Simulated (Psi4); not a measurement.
**Molecular dynamics, with input and output: B₂H₄F (charge −1) (part 1 of 2)**

The run: molecular dynamics of B₂H₄F, charge −1, SMILES B[BH2-]F. Method and program: SVWN-RPA/6-31G*, RKS (Psi4 1.11).

The geometry comes from this level: GFN2-xTB.

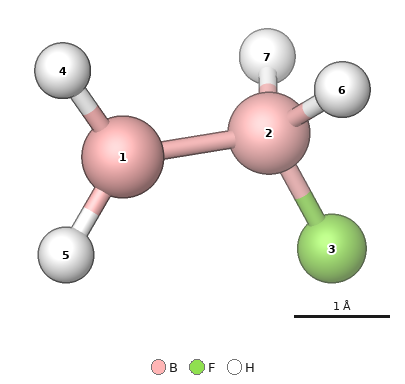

**Figure 1.** The structure as given in the input (ball-and-stick view, seen at a tilt; atoms are numbered from 1 in the order of the input).

The input (run_ase.py)
```python
import numpy as np
from ase.calculators.psi4 import Psi4
from ase import Atoms
from ase import units
from ase.md.velocitydistribution import MaxwellBoltzmannDistribution, Stationary
from ase.md.verlet import VelocityVerlet

a = Atoms(['B', 'B', 'F', 'H', 'H', 'H', 'H'], positions=[
    [-0.557490, -0.547080, -0.606600],
    [0.368860, 0.392230, 0.434760],
    [1.833710, 0.217080, 0.299000],
    [-1.752900, -0.488230, -0.588920],
    [-0.165490, -1.324120, -1.424330],
    [0.111990, 0.150390, 1.619360],
    [0.161310, 1.599740, 0.266740],
])
calc = Psi4(atoms=a, method='svwn', basis='6-31G*', memory='1600MB', num_threads=1, charge=-1, multiplicity=1, label='calc', reference='rks')
a.calc = calc

MaxwellBoltzmannDistribution(a, temperature_K=600.0, rng=np.random.default_rng(427))
Stationary(a)
dyn = VelocityVerlet(a, 0.5 * units.fs)
def show():
    ep, ek = a.get_potential_energy(), a.get_kinetic_energy()
    print(f'step {dyn.nsteps:3d}  Epot {ep:14.6f}  Ekin {ek:9.6f}  Etot {ep + ek:14.6f} eV  T {a.get_temperature():7.1f} K')
dyn.attach(show)
dyn.run(25)
```

Launched with:
```bash
python run_ase.py
```

What the program printed
```
gradient() will perform analytic gradient computation.

   => Loading Basis Set <=

    Name: 6-31G*
    Role: ORBITAL
    Keyword: BASIS

         ---------------------------------------------------------
                                   SCF
                              RKS Reference
                        1 Threads,   1525 MiB Core
         ---------------------------------------------------------

  ==> Geometry <==

    Molecular point group: c1
    Full point group: C1

    Geometry (in Angstrom), charge = -1, multiplicity = 1:

       Center              X                  Y                   Z               Mass
    ------------   -----------------  -----------------  -----------------  -----------------
         B           -1.261386297128    -0.762611646750    -0.629456951722    11.009305360000
         B           -0.262410264604     0.282921912678     0.280552054171    11.009305360000
         F            1.135395868780     0.313673907898     0.230624141704    18.998403162730
         H           -2.348238677222    -0.560071926526    -1.052473211407     1.007825032230
         H           -0.860733888327    -1.839600765285    -0.920211104760     1.007825032230
         H           -0.756895199451     0.294044213371     1.409028882486     1.007825032230
         H           -0.791671149425     1.432642015794     0.027560529174     1.007825032230

  Running in c1 symmetry.

  Rotational constants: A =      1.45171  B =      0.25561  C =      0.22939 [cm^-1]
  Rotational constants: A =  43521.12879  B =   7662.96540  C =   6877.03854 [MHz]
  Nuclear repulsion =   54.641568868339263

  Charge       = -1
  Multiplicity = 1
  Electrons    = 24
  Nalpha       = 12
  Nbeta        = 12

  ==> Algorithm <==

  SCF Algorithm Type is DF.
  DIIS enabled.
  MOM disabled.
  Fractional occupation disabled.
  Guess Type is SAD.
  Energy threshold   = 1.00e-08
  Density threshold  = 1.00e-08
  Integral threshold = 1.00e-12

  ==> Primary Basis <==

  Basis Set: 6-31G*
    Blend: 6-31G*
    Number of shells: 26
    Number of basis functions: 53
    Number of Cartesian functions: 53
    Spherical Harmonics?: false
    Max angular momentum: 2

  ==> DFT Potential <==

   => LibXC <=

    Version 7.1.2

   => Composite Functional: SVWN <=

    Slater exchange
    Vosko, Wilk & Nusair (VWN5_RPA)

    Deriv               =              1
    GGA                 =          FALSE
    Meta                =          FALSE

    Exchange Hybrid     =          FALSE
    MP2 Hybrid          =          FALSE

   => Exchange Functionals <=

    1.0000         XC_LDA_X

   => Correlation Functionals <=

    1.0000   XC_LDA_C_VWN_RPA

   => LibXC Density Thresholds  <==

    XC_LDA_C_VWN_RPA:  1.00E-15
    XC_LDA_X:  1.00E-15

   => Molecular Quadrature <=

    Radial Scheme          =       TREUTLER
    Pruning Scheme         =           NONE
    Nuclear Scheme         =       TREUTLER

    Blocking Scheme        =         OCTREE
    BS radius alpha        =              1
    Pruning alpha          =              1
    Radial Points          =             75
    Spherical Points       =            302
    Total Points           =         151258
    Total Blocks           =           1186
    Max Points             =            256
    Max Functions          =             53
    Weights Tolerance      =       1.00E-15

   => Loading Basis Set <=

    Name: (6-31G* AUX)
    Role: JKFIT
    Keyword: DF_BASIS_SCF

  ==> Integral Setup <==

  DFHelper Memory: AOs need 0.009 GiB; user supplied 1.065 GiB.
  SCF_SUBTYPE=INCORE selected. In-core MEM_DF algorithm will be used.
  Using in-core AOs.

  ==> MemDFJK: Density-Fitted J/K Matrices <==

    J tasked:                   Yes
    K tasked:                    No
    wK tasked:                   No
    Memory [MiB]:              1090
    Algorithm:                 Core
    Schwarz Cutoff:           1E-12
    Mask sparsity (%):       0.1424
    Fitting Condition:        1E-10

   => Auxiliary Basis Set <=

  Basis Set: (6-31G* AUX)
    Blend: CC-PVDZ-JKFIT
    Number of shells: 108
    Number of basis functions: 343
    Number of Cartesian functions: 343
    Spherical Harmonics?: false
    Max angular momentum: 3

  Cached 100.0% of DFT collocation blocks in 0.052 [GiB].

  Minimum eigenvalue in the overlap matrix is 5.3050522177E-03.
  Reciprocal condition number of the overlap matrix is 8.5519369349E-04.
    Using symmetric orthogonalization.

  ==> Pre-Iterations <==

  SCF Guess: Superposition of Atomic Densities via on-the-fly atomic UHF (no occupation information).

   -------------------------
    Irrep   Nso     Nmo
   -------------------------
     A         53      53
   -------------------------
    Total      53      53
   -------------------------

  ==> Iterations <==

                           Total Energy        Delta E     RMS |[F,P]|

   @DF-RKS iter SAD:  -150.51183209243160   -1.50512e+02   0.00000e+00
   @DF-RKS iter   1:  -150.89214373542188   -3.80312e-01   1.19269e-02 DIIS/ADIIS
   @DF-RKS iter   2:  -150.83056696195766    6.15768e-02   1.38157e-02 DIIS/ADIIS
   @DF-RKS iter   3:  -151.15301226430432   -3.22445e-01   1.98878e-03 DIIS/ADIIS
   @DF-RKS iter   4:  -151.15675877935470   -3.74652e-03   9.49843e-04 DIIS/ADIIS
   @DF-RKS iter   5:  -151.15764129536245   -8.82516e-04   1.59363e-04 DIIS/ADIIS
   @DF-RKS iter   6:  -151.15769366091408   -5.23656e-05   3.93661e-05 DIIS
   @DF-RKS iter   7:  -151.15769664030259   -2.97939e-06   2.06407e-05 DIIS
   @DF-RKS iter   8:  -151.15769767563307   -1.03533e-06   2.69124e-06 DIIS
   @DF-RKS iter   9:  -151.15769769033793   -1.47049e-08   2.57352e-07 DIIS
   @DF-RKS iter  10:  -151.15769769046412   -1.26192e-10   6.54356e-08 DIIS
   @DF-RKS iter  11:  -151.15769769047458   -1.04592e-11   1.91821e-08 DIIS
   @DF-RKS iter  12:  -151.15769769047546   -8.81073e-13   2.14817e-09 DIIS
  Energy and wave function converged.

  ==> Post-Iterations <==

   Electrons on quadrature grid:
      Ntotal   =   23.9999920188 ; deviation = -7.981e-06

    Orbital Energies [Eh]
    ---------------------

    Doubly Occupied:

       1A    -23.836404     2A     -6.202469     3A     -6.178458
       4A     -0.811157     5A     -0.259379     6A     -0.211786
       7A     -0.154163     8A     -0.131877     9A     -0.117311
      10A     -0.086783    11A     -0.003268    12A      0.022826

    Virtual:

      13A      0.119239    14A      0.297985    15A      0.333210
      16A      0.354512    17A      0.378456    18A      0.398351
      19A      0.425277    20A      0.562468    21A      0.590722
      22A      0.614961    23A      0.622877    24A      0.646309
      25A      0.715923    26A      0.816633    27A      0.995737
      28A      1.057409    29A      1.090680    30A      1.109244
      31A      1.139633    32A      1.261178    33A      1.299284
      34A      1.391303    35A      1.452445    36A      1.516417
      37A      1.563599    38A      1.634456    39A      1.712752
      40A      1.755300    41A      1.844020    42A      1.891988
      43A      1.931721    44A      2.026285    45A      2.075741
      46A      2.144575    47A      2.228530    48A      2.469363
      49A      2.597708    50A      3.178660    51A      3.590259
      52A      3.774143    53A      4.405214

    Final Occupation by Irrep:
              A
    DOCC [    12 ]
    NA   [    12 ]
    NB   [    12 ]

  @DF-RKS Final Energy:  -151.15769769047546

   => Energetics <=

    Nuclear Repulsion Energy =             54.6415688683392631
    One-Electron Energy =                -322.2104150171484775
    Two-Electron Energy =                 135.8933766314144123
    DFT Exchange-Correlation Energy =     -19.4822281730806566
    Empirical Dispersion Energy =           0.0000000000000000
    VV10 Nonlocal Energy =                  0.0000000000000000
    Total Energy =                       -151.1576976904754588

Computation Completed

Properties will be evaluated at   0.000000,   0.000000,   0.000000 [a0]

Properties computed using the SCF density matrix

 Multipole Moments:

 ------------------------------------------------------------------------------------
     Multipole            Electronic (a.u.)      Nuclear  (a.u.)        Total (a.u.)
 ------------------------------------------------------------------------------------

 L = 1.  Multiply by 2.5417464519 to convert [e a0] to [Debye]
 Dipole X            :          4.8632687           -4.0779513            0.7853174
 Dipole Y            :          0.3416012           -0.4693512           -0.1277500
 Dipole Z            :          0.3860671           -0.3873979           -0.0013307
 Magnitude           :                                                    0.7956414

 ------------------------------------------------------------------------------------

	total time  =          2 seconds =       0.03 minutes

         ------------------------------------------------------------
                                   SCF GRAD
         ------------------------------------------------------------

  ==> Geometry <==

    Molecular point group: c1
    Full point group: C1

    Geometry (in Angstrom), charge = -1, multiplicity = 1:

       Center              X                  Y                   Z               Mass
    ------------   -----------------  -----------------  -----------------  -----------------
         B           -1.261386297128    -0.762611646750    -0.629456951722    11.009305360000
         B           -0.262410264604     0.282921912678     0.280552054171    11.009305360000
         F            1.135395868780     0.313673907898     0.230624141704    18.998403162730
         H           -2.348238677222    -0.560071926526    -1.052473211407     1.007825032230
         H           -0.860733888327    -1.839600765285    -0.920211104760     1.007825032230
         H           -0.756895199451     0.294044213371     1.409028882486     1.007825032230
         H           -0.791671149425     1.432642015794     0.027560529174     1.007825032230

  Nuclear repulsion =   54.641568868339263

  ==> Basis Set <==

  Basis Set: 6-31G*
    Blend: 6-31G*
    Number of shells: 26
    Number of basis functions: 53
    Number of Cartesian functions: 53
    Spherical Harmonics?: false
    Max angular momentum: 2

  ==> DFJKGrad: Density-Fitted SCF Gradients <==

    Gradient:                    1
    J tasked:                  Yes
    K tasked:                   No
    wK tasked:                  No
    Integrals threads:           1
    Memory [MiB]:             1144
    Schwarz Cutoff:          1E-12
    Fitting Condition:       1E-10

   => Auxiliary Basis Set <=

  Basis Set: (6-31G* AUX)
    Blend: CC-PVDZ-JKFIT
    Number of shells: 108
    Number of basis functions: 343
    Number of Cartesian functions: 343
    Spherical Harmonics?: false
    Max angular momentum: 3

  ==> DFT Potential <==

   => LibXC <=

    Version 7.1.2

   => Composite Functional: SVWN <=

    Slater exchange
    Vosko, Wilk & Nusair (VWN5_RPA)

    Deriv               =              1
    GGA                 =          FALSE
    Meta                =          FALSE

    Exchange Hybrid     =          FALSE
    MP2 Hybrid          =          FALSE

   => Exchange Functionals <=

    1.0000         XC_LDA_X

   => Correlation Functionals <=

    1.0000   XC_LDA_C_VWN_RPA

   => LibXC Density Thresholds  <==

    XC_LDA_C_VWN_RPA:  1.00E-15
    XC_LDA_X:  1.00E-15

   => Molecular Quadrature <=

    Radial Scheme          =       TREUTLER
    Pruning Scheme         =           NONE
    Nuclear Scheme         =       TREUTLER

    Blocking Scheme        =         OCTREE
    BS radius alpha        =              1
    Pruning alpha          =              1
    Radial Points          =             75
    Spherical Points       =            302
    Total Points           =         151258
    Total Blocks           =           1186
    Max Points             =            256
    Max Functions          =             53
    Weights Tolerance      =       1.00E-15

  -Total Gradient:
     Atom            X                  Y                   Z
    ------   -----------------  -----------------  -----------------
       1       -0.035732380484    -0.014290438372    -0.022346425961
       2        0.034818092269    -0.016222153458     0.024259709965
       3       -0.008119911756     0.007067295925    -0.002612797272
       4        0.020097184548    -0.005084050371    -0.000569956248
       5       -0.004692377709     0.021300594223     0.011361480656
       6        0.003543024503     0.007489124028    -0.012763808140
       7       -0.010087754306    -0.000322143177     0.002492699364

	total time  =          0 seconds =       0.00 minutes
```

Standard output
```
step   0  Epot   -4113.400034  Ekin  0.769168  Etot   -4112.630867 eV  T   850.1 K
step   1  Epot   -4113.414225  Ekin  0.783141  Etot   -4112.631084 eV  T   865.5 K
step   2  Epot   -4113.425831  Ekin  0.794567  Etot   -4112.631264 eV  T   878.1 K
step   3  Epot   -4113.431661  Ekin  0.800303  Etot   -4112.631358 eV  T   884.5 K
step   4  Epot   -4113.429862  Ekin  0.798514  Etot   -4112.631348 eV  T   882.5 K
step   5  Epot   -4113.420169  Ekin  0.788925  Etot   -4112.631244 eV  T   871.9 K
step   6  Epot   -4113.403748  Ekin  0.772676  Etot   -4112.631071 eV  T   854.0 K
step   7  Epot   -4113.382789  Ekin  0.751927  Etot   -4112.630862 eV  T   831.0 K
step   8  Epot   -4113.360014  Ekin  0.729368  Etot   -4112.630646 eV  T   806.1 K
step   9  Epot   -4113.338204  Ekin  0.707758  Etot   -4112.630446 eV  T   782.2 K
step  10  Epot   -4113.319825  Ekin  0.689541  Etot   -4112.630284 eV  T   762.1 K
step  11  Epot   -4113.306741  Ekin  0.676570  Etot   -4112.630170 eV  T   747.7 K
step  12  Epot   -4113.300031  Ekin  0.669916  Etot   -4112.630115 eV  T   740.4 K
step  13  Epot   -4113.299886  Ekin  0.669762  Etot   -4112.630123 eV  T   740.2 K
step  14  Epot   -4113.305573  Ekin  0.675380  Etot   -4112.630194 eV  T   746.4 K
step  15  Epot   -4113.315489  Ekin  0.685169  Etot   -4112.630320 eV  T   757.2 K
step  16  Epot   -4113.327289  Ekin  0.696800  Etot   -4112.630490 eV  T   770.1 K
step  17  Epot   -4113.338123  Ekin  0.707443  Etot   -4112.630680 eV  T   781.9 K
step  18  Epot   -4113.344989  Ekin  0.714127  Etot   -4112.630861 eV  T   789.2 K
step  19  Epot   -4113.345195  Ekin  0.714198  Etot   -4112.630997 eV  T   789.3 K
step  20  Epot   -4113.336901  Ekin  0.705850  Etot   -4112.631051 eV  T   780.1 K
step  21  Epot   -4113.319642  Ekin  0.688646  Etot   -4112.630996 eV  T   761.1 K
step  22  Epot   -4113.294702  Ekin  0.663877  Etot   -4112.630825 eV  T   733.7 K
step  23  Epot   -4113.265154  Ekin  0.634592  Etot   -4112.630562 eV  T   701.3 K
step  24  Epot   -4113.235438  Ekin  0.605175  Etot   -4112.630263 eV  T   668.8 K
step  25  Epot   -4113.210462  Ekin  0.580458  Etot   -4112.630004 eV  T   641.5 K
```

Trajectory as extended XYZ (Å, eV, eV/Å), 26 frames, from step=0 to step=25
```
7
Properties=species:S:1:pos:R:3:forces:R:3 step=0 energy=-4113.40007
B    -0.5575   -0.5471   -0.6066    0.4776   0.8757   0.9577
B     0.3689    0.3922    0.4348    1.8255  -0.6643  -0.6647
F     1.8337    0.2171    0.2990   -0.7262   0.0029  -0.0172
H    -1.7529   -0.4882   -0.5889   -0.7906   0.0280   0.0008
H    -0.1655   -1.3241   -1.4243    0.3005  -0.5075  -0.5336
H     0.1120    0.1504    1.6194   -0.5557  -0.0238   0.2895
H     0.1613    1.5997    0.2667   -0.5457   0.3000  -0.0209
7
Properties=species:S:1:pos:R:3:forces:R:3 step=1 energy=-4113.41426
B    -0.5581   -0.5521   -0.6044    0.3831   0.6554   0.8032
B     0.3688    0.3893    0.4313    1.8062  -0.6343  -0.4807
F     1.8343    0.2234    0.2996   -0.7399  -0.0375  -0.0332
H    -1.7612   -0.4917   -0.6109   -0.6092   0.0498   0.0102
H    -0.1606   -1.3583   -1.4054    0.2378  -0.3558  -0.3869
H     0.1141    0.1623    1.6279   -0.5399  -0.0249   0.1393
H     0.1580    1.5932    0.2627   -0.5537   0.3568  -0.0397
```

Run time: the Psi4 run behind this (7 atoms in its input) took 45 s of wall time on one thread of Intel Xeon 6975P-C (Granite Rapids). The host was shared with other jobs, which can slow a run.
